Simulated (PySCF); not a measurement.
# C4H3F3S: a tour of settings, part 2 of 2

PySCF 2.14.0. Atoms count from 0. The steps go on from the part before.

### 5 Excited states and response: BP86/def2-SVPD

The job: settings as JSON, then the geometry in Å.

```
{"job": {"kind": "uv", "xc": "BP86", "basis": "def2-SVPD", "nstates": 25, "ntriplets": 2, "tda": false, "scf": {"aux": "def2-qzvpp-jkfit"}}, "charge": 0, "multiplicity": 1}
C      2.269689    -0.538425     0.097142
C      1.175282    -0.219355    -0.266561
C     -0.151513     0.214019    -0.634240
S     -0.340731     2.040226    -0.470673
C     -1.195806    -0.503725     0.222582
F     -1.094181    -1.835919     0.100991
F     -2.446263    -0.182895    -0.121908
F     -1.064053    -0.224467     1.526258
H      3.232793    -0.838641     0.384635
H     -0.363929    -0.004921    -1.684929
H     -0.015865     2.096772     0.820740
```

With the program's defaults for keys left out, this is: TDDFT BP86/def2-SVPD, vertical, gas phase, core orbitals frozen in the response.

Output:

```text
final grid: 107512 points
cycle   1  E = -851.3354950295  dE =  1.134e+00  |g| = 8.784e-01  |ddm| = 1.096e+01
cycle   2  E = -850.9583349650  dE =  3.772e-01  |g| = 1.731e+00  |ddm| = 3.916e+00
cycle   3  E = -851.4621766653  dE = -5.038e-01  |g| = 2.682e-01  |ddm| = 2.206e+00
cycle   4  E = -851.4746173907  dE = -1.244e-02  |g| = 1.654e-01  |ddm| = 5.045e-01
cycle   5  E = -851.4812788764  dE = -6.661e-03  |g| = 3.819e-02  |ddm| = 2.387e-01
cycle   6  E = -851.4816206245  dE = -3.417e-04  |g| = 9.363e-03  |ddm| = 8.917e-02
cycle   7  E = -851.4816454124  dE = -2.479e-05  |g| = 2.490e-03  |ddm| = 2.077e-02
cycle   8  E = -851.4816468904  dE = -1.478e-06  |g| = 6.143e-04  |ddm| = 4.916e-03
cycle   9  E = -851.4816469666  dE = -7.617e-08  |g| = 1.562e-04  |ddm| = 1.266e-03
cycle  10  E = -851.4816469704  dE = -3.816e-09  |g| = 8.466e-05  |ddm| = 3.484e-04
cycle  11  E = -851.4816469715  dE = -1.072e-09  |g| = 2.945e-05  |ddm| = 1.050e-04
cycle  12  E = -851.4816469717  dE = -1.803e-10  |g| = 5.914e-06  |ddm| = 6.946e-05
converged SCF energy = -851.4816469717

Static polarisability (au): isotropic 71.844, principal 57.294 68.976 89.262

Singlet excitations
state   eV       nm        f      main configurations
  1   4.9691    249.5   0.01615   H->L 0.97
  2   5.5959    221.6   0.00641   H->L+1 0.98
  3   5.8564    211.7   0.00114   H-2->L 0.58, H-1->L 0.41
  4   6.0243    205.8   0.00451   H->L+2 0.72, H-1->L 0.13, H-2->L 0.12
  5   6.1843    200.5   0.06756   H-1->L 0.35, H->L+2 0.26, H-2->L 0.23
  6   6.6545    186.3   0.00019   H-1->L+1 0.44, H->L+3 0.27, H-2->L+1 0.27
  7   6.7056    184.9   0.01537   H->L+3 0.62, H-1->L+1 0.34
  8   6.9694    177.9   0.03123   H-1->L+2 0.43, H-2->L+1 0.28, H->L+4 0.09
  9   7.0541    175.8   0.01095   H->L+4 0.86
 10   7.1337    173.8   0.00791   H-2->L+2 0.79, H-1->L+2 0.17
 11   7.3676    168.3   0.00589   H->L+5 0.93
 12   7.5520    164.2   0.08587   H-1->L+3 0.38, H-2->L+3 0.17, H-1->L+2 0.14
 13   7.6823    161.4   0.02548   H->L+6 0.97
 14   7.7358    160.3   0.00442   H-2->L+3 0.64, H-1->L+3 0.35
 15   7.8446    158.1   0.03106   H->L+7 0.76, H-3->L 0.20
 16   7.9540    155.9   0.05808   H-3->L 0.49, H->L+7 0.20
 17   8.0496    154.0   0.03258   H-2->L+4 0.51, H-1->L+4 0.26
 18   8.0997    153.1   0.02709   H-1->L+4 0.64, H-2->L+4 0.30
 19   8.1803    151.6   0.00123   H->L+8 0.58, H->L+9 0.23
 20   8.2616    150.1   0.00237   H-4->L 0.85, H->L+9 0.14
 21   8.3309    148.8   0.09033   H->L+9 0.41, H->L+8 0.21, H-2->L+5 0.11
 22   8.4199    147.3   0.06865   H-2->L+5 0.58, H-3->L+1 0.11, H->L+9 0.09
 23   8.4519    146.7   0.00895   H-1->L+5 0.88
 24   8.5066    145.8   0.00571   H-3->L+1 0.82
 25   8.6424    143.5   0.00191   H-5->L 0.94

Triplet excitations (Tamm-Dancoff, eV): 4.3863 5.1900
```

Run time: 48 s. Hardware: 1 thread of Arm Neoverse V1, shared host; peak memory 0.73 GiB.

Frontier orbitals and where they lie:

| orbital | eV | atoms |
| --- | --- | --- |
| HOMO−3 | -9.33 | S3 55 %, C2 13 %, H10 11 % |
| HOMO−2 | -7.53 | C0 38 %, C1 37 %, S3 9 % |
| HOMO−1 | -7.51 | C0 38 %, C1 36 %, S3 8 % |
| HOMO | -6.43 | S3 71 %, C1 6 %, C2 6 % |
| LUMO | -1.71 | S3 42 %, C2 17 %, C0 15 % |
| LUMO+1 | -0.91 | C0 28 %, C1 22 %, S3 13 % |
| LUMO+2 | -0.45 | S3 33 %, H10 16 %, C1 15 % |

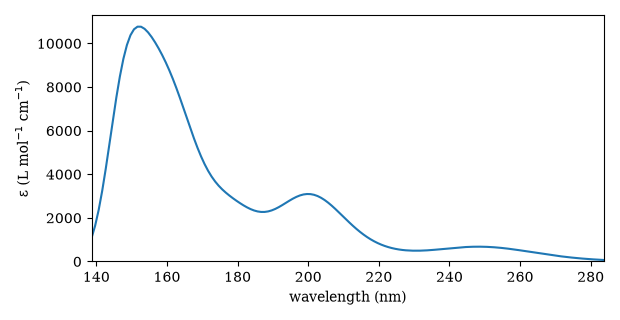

Absorption spectrum: each of the 25 states is a Gaussian band of 0.4 eV half-width at 1/e. Beyond the last state computed it falls off for lack of states.

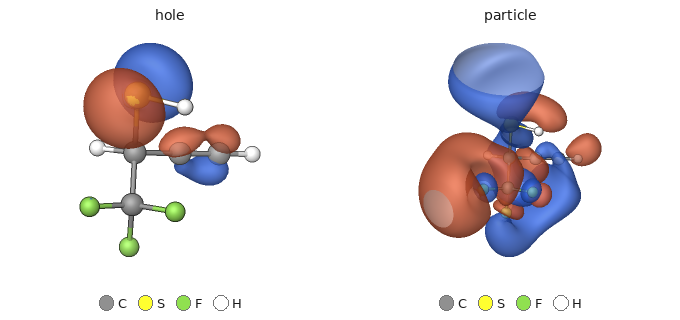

Leading natural transition orbitals of singlet state 21: the electron leaves the hole (left) for the particle orbital (right).

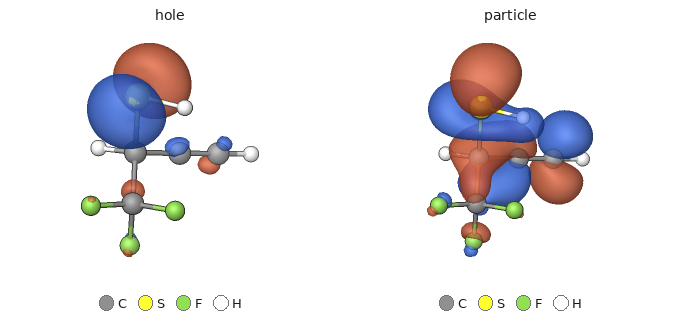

Leading natural transition orbitals of singlet state 1: the electron leaves the hole (left) for the particle orbital (right).

Ground-state properties from the same run:

| property | computed |
| --- | --- |
| dipole moment (D) | 1.65 |
| polarisability (Å³) | 10.65 |
| HOMO–LUMO gap (eV) | 4.73 |
| −ε(HOMO) (eV) | 6.43 |

The fields below are evaluated on a grid from the run's orbitals.

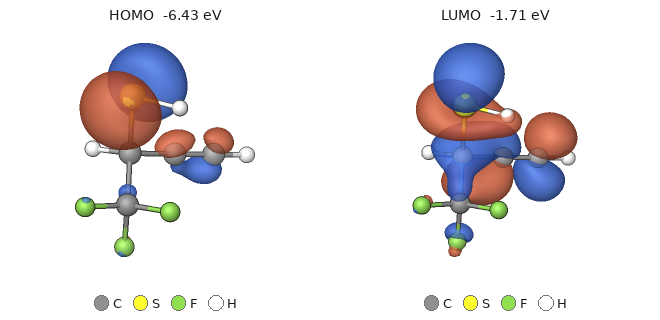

Frontier orbitals at BP86/def2-SVPD; each surface holds 70 % of the orbital's density, blue and red mark the sign.

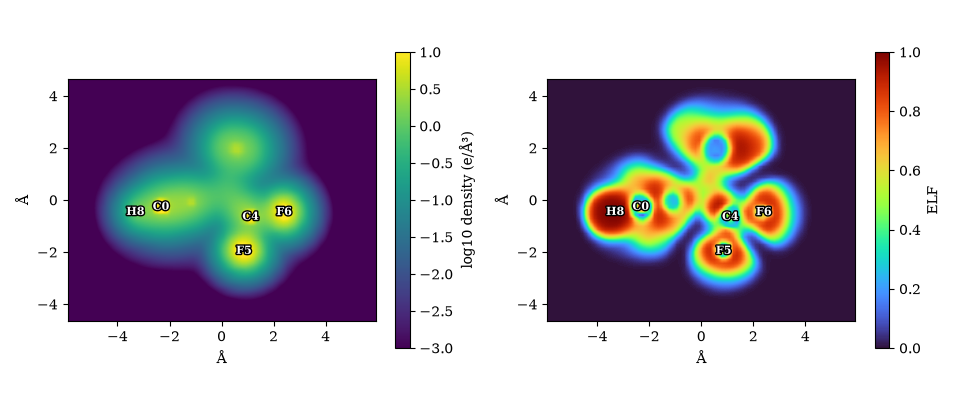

Density (left) and ELF (right) in a plane through or near 5 of the atoms.

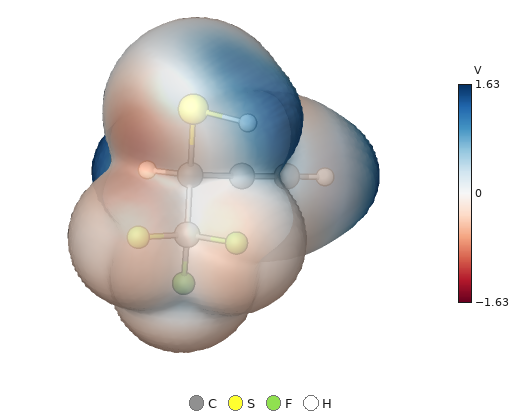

The potential that a unit positive charge feels on the 0.002 e/bohr³ surface, from -0.64 V near S3 to 1.63 V near H8.

### 6 Nuclear shieldings: PBE0/pcSseg-1

Same as in step 5 but for these lines:

```diff
@@ -1,2 +1,2 @@
-{"job": {"kind": "uv", "xc": "BP86", "basis": "def2-SVPD", "nstates": 25, "ntriplets": 2, "tda": false, "scf": {"aux": "def2-qzvpp-jkfit"}}, "charge": 0, "multiplicity": 1}
+{"job": {"kind": "nmr", "xc": "PBE0", "basis": "pcSseg-1", "pop": true, "scf": {"guess": "sap"}}, "charge": 0, "multiplicity": 1}
 C      2.269689    -0.538425     0.097142
```

Level: GIAO PBE0/pcSseg-1 NMR shielding, non-relativistic, gas phase.

Output:

```text
final grid: 107512 points
cycle   1  E = -837.1621054632  dE =  1.063e+01  |g| = 5.398e+00  |ddm| = 6.703e+01
cycle   2  E = -791.4960631806  dE =  4.567e+01  |g| = 1.672e+01  |ddm| = 6.321e+01
cycle   3  E = -827.4293425259  dE = -3.593e+01  |g| = 8.463e+00  |ddm| = 1.773e+01
cycle   4  E = -847.6784540710  dE = -2.025e+01  |g| = 4.081e+00  |ddm| = 8.404e+00
cycle   5  E = -850.2698290758  dE = -2.591e+00  |g| = 1.982e+00  |ddm| = 6.494e+00
cycle   6  E = -851.0162946845  dE = -7.465e-01  |g| = 9.462e-01  |ddm| = 2.046e+00
cycle   7  E = -851.1705817556  dE = -1.543e-01  |g| = 5.171e-01  |ddm| = 1.006e+00
cycle   8  E = -851.2179849567  dE = -4.740e-02  |g| = 1.271e-01  |ddm| = 4.643e-01
cycle   9  E = -851.2211060765  dE = -3.121e-03  |g| = 3.522e-02  |ddm| = 1.737e-01
cycle  10  E = -851.2213031687  dE = -1.971e-04  |g| = 1.427e-02  |ddm| = 3.450e-02
cycle  11  E = -851.2213346544  dE = -3.149e-05  |g| = 2.773e-03  |ddm| = 1.064e-02
cycle  12  E = -851.2213357267  dE = -1.072e-06  |g| = 1.215e-03  |ddm| = 3.293e-03
cycle  13  E = -851.2213359793  dE = -2.526e-07  |g| = 3.080e-04  |ddm| = 9.824e-04
cycle  14  E = -851.2213359972  dE = -1.787e-08  |g| = 1.311e-04  |ddm| = 4.369e-04
cycle  15  E = -851.2213360012  dE = -3.969e-09  |g| = 4.310e-05  |ddm| = 1.197e-04
cycle  16  E = -851.2213360016  dE = -4.593e-10  |g| = 1.029e-05  |ddm| = 5.917e-05
converged SCF energy = -851.2213360016

GIAO shielding tensors (ppm)
atom      isotropic    diamagn.    paramagn.     s11        s22        s33       span
  0 C      101.649     256.751    -155.102     28.936     41.610    234.400    205.465
  1 C      105.404     263.962    -158.558     -0.895     17.200    299.906    300.801
  2 C      147.269     244.743     -97.474    132.085    147.934    161.789     29.704
  3 S      509.513    1053.757    -544.245    275.982    462.929    789.627    513.645
  4 C       53.180     239.789    -186.609     49.271     54.076     56.194      6.923
  5 F      251.860     472.897    -221.037    168.944    249.865    336.769    167.825
  6 F      253.963     470.501    -216.538    177.287    246.140    338.462    161.175
  7 F      265.298     473.744    -208.445    187.432    266.333    342.131    154.699
  8 H       29.525      33.618      -4.093     24.580     24.737     39.258     14.678
  9 H       28.069      27.155       0.914     24.960     25.620     33.627      8.667
 10 H       28.812      28.591       0.221     22.683     27.746     36.007     13.323
```

Wall time 19 s (1 thread of Arm Neoverse V1, shared host); peak memory 0.86 GiB.

In short: δ C4 133.7, C0 85.3, C1 81.5, C2 39.7, H9 3.65, H10 2.90 ppm.

### 7 Side by side: NMR shifts

Shifts (ppm), with basis size and wall time:

| run | C4 | C0 | C1 | C2 | H9 | H10 | H8 | functions | time |
| --- | --- | --- | --- | --- | --- | --- | --- | --- | --- |
| KT2/pcSseg-1 in cyclohexane | 133.8 | 77.3 | 75.5 | 41.3 | 4.02 | 3.00 | 2.49 | 158 | 16 s |
| PBE0/pcSseg-1 | 133.7 | 85.3 | 81.5 | 39.7 | 3.65 | 2.90 | 2.19 | 158 | 19 s |

### 8 What came out

What follows sums up all 2 parts.

| quantity | value |
| --- | --- |
| largest coupling of the table (PBE0/aug-pcSseg-1) | 1J(C,F) C4–F5, -251.8 Hz |
| 13C shifts against TMS (KT2/pcSseg-1, cyclohexane) | 133.8, 77.3, 75.5, 41.3 ppm |
| 1H shifts against TMS (KT2/pcSseg-1, cyclohexane) | 4.02, 3.00, 2.49 ppm |
| shieldings of S, F (KT2/pcSseg-1, cyclohexane, a mean where the table joins atoms) | S3 510.4, F5 243.7 ppm |
| lowest singlet (BP86/def2-SVPD) | 4.97 eV (250 nm), f = 0.016 |
| brightest single state of those computed | state 21, 8.33 eV, f = 0.090 |
| lowest triplet | 4.39 eV |
| surface potential, least and greatest | -0.64 V and 1.63 V |
| range of the shift of C0 | 77.3 to 85.3 ppm |
| property runs in this session | 5, of which 1 failed and 0 gave unsound results |

In words: Single values in the summary come from the first run of each kind that ended normally (PBE0/aug-pcSseg-1; KT2/pcSseg-1; BP86/def2-SVPD), which need not be the best level. In the run at PBE0/aug-pcSseg-1, the largest coupling of the table is C4–F5 (mean over like pairs), -251.8 Hz, of which the Fermi-contact term gives -225.3 Hz. Density functionals describe couplings to fluorine poorly, F–F couplings above all, so those rows are rough. At KT2/pcSseg-1: The widest tensor belongs to S3: span 506 ppm, with a paramagnetic part of -546 ppm. The lowest singlet, at 4.97 eV, is HOMO→LUMO 0.97 and is weak; of the 25 states computed, the strongest absorption comes from state 21 at 8.33 eV. The lowest triplet lies 0.58 eV below the lowest singlet (triplets in Tamm-Dancoff, singlets in full TDDFT). States above −ε(HOMO) lie where TDDFT describes them poorly and they hang on the basis; the brightest is among them. At BP86/def2-SVPD, counted by nearest atom on the grid, the HOMO lies on S3 73 %; H10 9 %, the LUMO on S3 36 %; C0, C2 about 15 % each. Among the atoms with a shift in every run: Across the 2 runs the shift of C0 moves most, between 77.3 (KT2/pcSseg-1 in cyclohexane) and 85.3 ppm (PBE0/pcSseg-1). Couplings from bases without tight functions are rough.
